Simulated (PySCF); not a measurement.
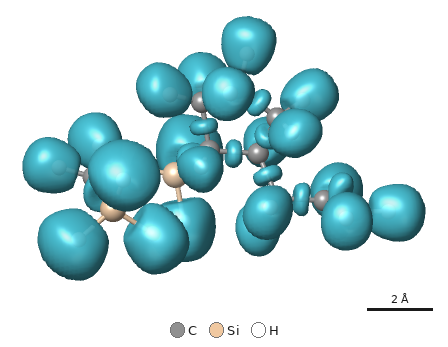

Figure. C10H20Si2. Isosurface of the electron localisation function at 0.8 (cyan), seen across its widest extent. Core shells and regions of very low density are left out.

Geometry: PBE0-D3(BJ)/def2-SVP.

All numbers below come from CAM-B3LYP/def2-SVPD, SCF density, gas phase in PySCF.

```xyz
32

C    -3.8839    2.0038    0.9584
C    -3.1238    1.5443   -0.0366
C    -1.6506    1.3012    0.0372
C    -1.2680   -0.1560   -0.2196
C    -1.8338   -1.1470    0.8250
C    -0.7273   -2.1870    1.0870
C     0.3337   -1.9318    0.0126
C     0.2487   -0.4211   -0.2231
Si    1.1612    0.1554   -1.7735
C     2.9745   -0.3636   -1.7247
C     3.8860   -0.0325   -0.7905
Si    3.6134    1.0799    0.6953
H    -3.4522    2.2538    1.9333
H    -4.9601    2.1533    0.8371
H    -3.5988    1.3069   -0.9981
H    -1.2687    1.6086    1.0264
H    -1.1427    1.9407   -0.7074
H    -1.6616   -0.4422   -1.2137
H    -2.7647   -1.6091    0.4643
H    -2.1018   -0.6106    1.7492
H    -1.0989   -3.2227    1.0756
H    -0.2821   -2.0227    2.0811
H     0.0693   -2.4677   -0.9169
H     1.3403   -2.2690    0.3032
H     0.6912    0.0946    0.6511
H     1.0503    1.6377   -1.9560
H     0.5321   -0.5037   -2.9629
H     3.3070   -1.0299   -2.5347
H     4.8993   -0.4494   -0.8942
H     4.8308    1.9150    0.9279
H     3.3672    0.2688    1.9296
H     2.4376    1.9760    0.4767
```

Question: What do the ELF domains correspond to?

Answer: The ELF exceeds this value in nine regions between bonded C–C atoms (shared pairs), three regions between bonded C–Si atoms (shared pairs) and 20 regions around hydrogen nuclei.

Values along some short contacts:
C–C (1.33 Å): the ELF peaks at about 0.95 between the atoms; a multiple bond. C–Si (1.88 Å): the ELF peaks at about 1 between the atoms (a shared electron pair).

Cost: the TDDFT CAM-B3LYP/def2-SVPD run behind this (32 atoms in its input) needed 1.8 min of wall time on 2 threads of AMD EPYC 9R45, with a peak memory of 3.3 GiB. The host was shared, so the time is rough.
